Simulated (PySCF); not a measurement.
# C5H5N, SMILES `c1ccncc1`: electronic structure

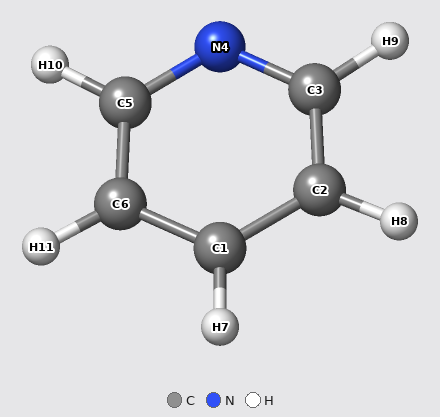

The molecule, with its atoms numbered as below. No frequency check shows the geometry to be a minimum.

Cartesian coordinates (Å):

```
C1      -0.0024    1.3736    0.0000
C2      -1.1932    0.6649    0.0000
C3      -1.1321   -0.7208    0.0000
N4       0.0025   -1.3989    0.0000
C5       1.1345   -0.7170    0.0000
C6       1.1909    0.6689    0.0000
H7      -0.0043    2.4544    0.0000
H8      -2.1449    1.1736    0.0000
H9      -2.0334   -1.3205    0.0000
H10      2.0379   -1.3136    0.0000
H11      2.1409    1.1809    0.0000
```

Part 1: Bonding charge

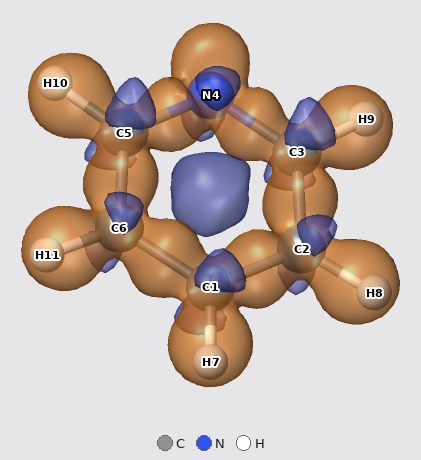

Deformation density (molecule less spherical, spin-averaged free atoms at the same positions), surfaces at ±0.1 e/Å³; orange: gain, blue: loss.

Method: PBE0/def2-TZVP; geometry: GFN2-xTB; program: PySCF.

**How much density has each bond gained at its critical point, relative to the free atoms?**

C3–H9 and C5–H10: +0.80 e/Å³ at the bond critical point (bond length 1.08 Å, Mayer order 1.0). C1–H7: +0.77 e/Å³ at the bond critical point (bond length 1.08 Å, Mayer order 1.0). C2–H8 and C6–H11: +0.77 e/Å³ at the bond critical point (bond length 1.08 Å, Mayer order 0.9). C5–C6 and C2–C3: +0.70 e/Å³ at the bond critical point (bond length 1.39 Å, Mayer order 1.4). C1–C2 and C1–C6: +0.69 e/Å³ at the bond critical point (bond length 1.39 Å, Mayer order 1.5). N4–C5 and C3–N4: +0.58 e/Å³ at the bond critical point (bond length 1.32 Å, Mayer order 1.5). In all, 2.7 electrons gather in the regions of gain relative to the promolecule.

**Where do the Hirshfeld charges lie?**

The highest Hirshfeld charge is on H7 (+0.06 e), the lowest on N4 (−0.17 e).

Part 2: Bond critical points

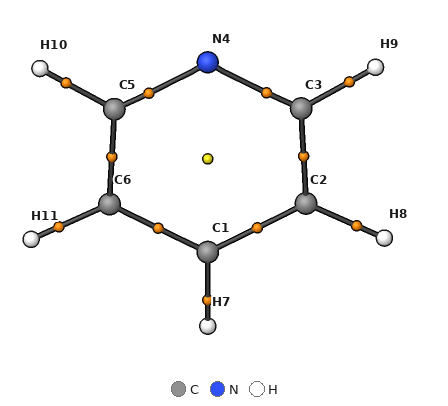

Molecular graph of the electron density (QTAIM): bond paths, bond critical points (orange), ring points (yellow, if any); weak paths are dashed.

**How many critical points of each kind are there, and does the count close?**

11 nuclei, 11 bond, 1 ring and 0 cage critical points: 11 − 11 + 1 − 0 = 1, as the Poincaré–Hopf relation requires.

**What does the calculation give at each kind of bond critical point?**

```tsv
bond	length (Å)	ρ (a.u.)	∇²ρ (a.u.)	ε	H (a.u.)
N4–C5 (2 alike)	1.322	0.359	−1.17	0.11	−0.583
C5–C6 (2 alike)	1.387	0.323	−0.97	0.20	−0.349
C1–C2 (2 alike)	1.386	0.321	−0.96	0.18	−0.347
C3–H9 (2 alike)	1.083	0.291	−1.06	0.03	−0.301
C1–H7	1.081	0.288	−1.04	0.01	−0.297
C2–H8 (2 alike)	1.079	0.288	−1.03	0.01	−0.297
```

**What kind of interaction is C3–H9?**

Shared-shell (covalent): ρ = 0.291, ∇²ρ = −1.06, H = −0.301 a.u.

Part 3: Local ionisation energy

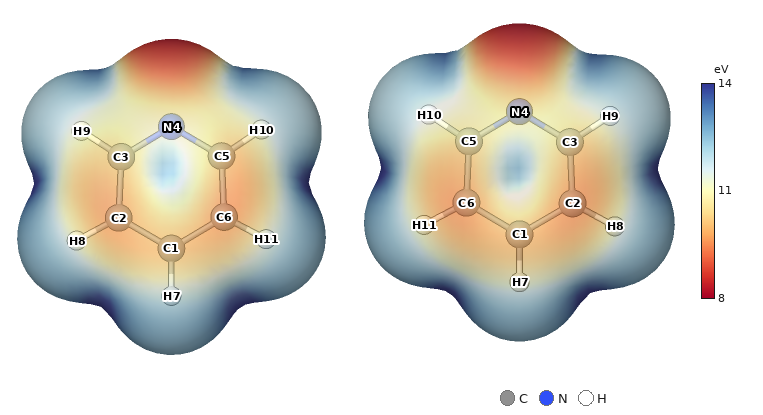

Average local ionisation energy on the surface of electron density 0.001 a.u. (back view left, front view right).

**Where are the most loosely bound electrons on this surface?**

The lowest value is 8.3 eV, 2.0 Å from N4. Further minima include 9.5 eV, off the molecular plane, over C2 (2.0 Å), and at like points elsewhere; 11.9 eV, 1.3 Å from H10. For comparison, the highest occupied orbital lies at −7.4 eV.

**What volume does the surface enclose, and what is the dipole moment?**

About 107 Å³; the dipole moment is 2.2 D.

Part 4: Excited states

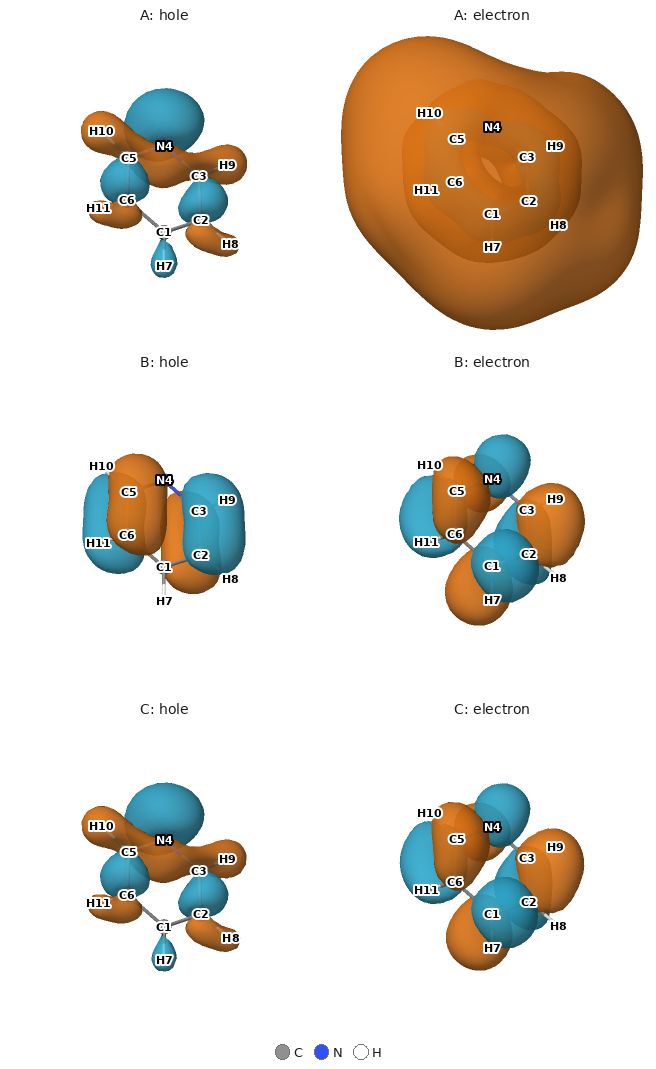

Leading natural transition orbital pairs of 3 excited states (TDA singlet states).

Computed with PySCF, PBE0/def2-SVPD, geometry: GFN2-xTB.

```csv
state,energy (eV),f
S₁,4.89,0.005
S₃,5.78,0.036
S₅,7.25,0.000
```

**Which pair belongs to which state?**

A is S₅ (n → diffuse (Rydberg-like) orbital): hole on N4 (60 %) and C3 and C5 (9 % each), electron on H7 (11 %) and H8, H9, H10 and H11 (10 % each). B is S₃ (π → π*): hole on C2 and C6 (18 % each) and C3 and C5 (16 % each), electron on C1 (19 %) and N4 (16 %). C is S₁ (n → π*): hole on N4 (60 %) and C3 and C5 (10 % each), electron on N4 (24 %) and C1 (23 %).

Part 5: Localised orbitals

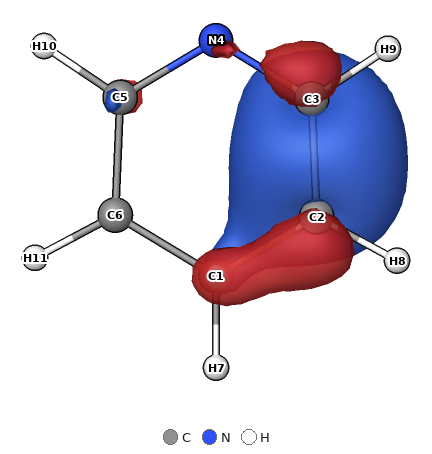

Localised orbitals, occupied; each surface holds about 80 % of the orbital's density. Energies are diagonal elements of the Fock matrix.

PySCF calculation, B3LYP/6-311+G**, gas phase; geometry: GFN2-xTB.

**What does this orbital represent?**

Bent (banana) bond C2–C3 (C2 48 %, C3 42 %, C1 5 %; −12.8 eV).

**Which localisation scheme gives orbitals like these: Pipek–Mezey, IBO or Foster–Boys?**

Foster–Boys: it mixes σ and π into equivalent bent bonds, while the other two keep them apart.

The PySCF runs shown took 28 s, 6.5 min and 21 s on 1 thread of Arm Neoverse V2 (shared host).
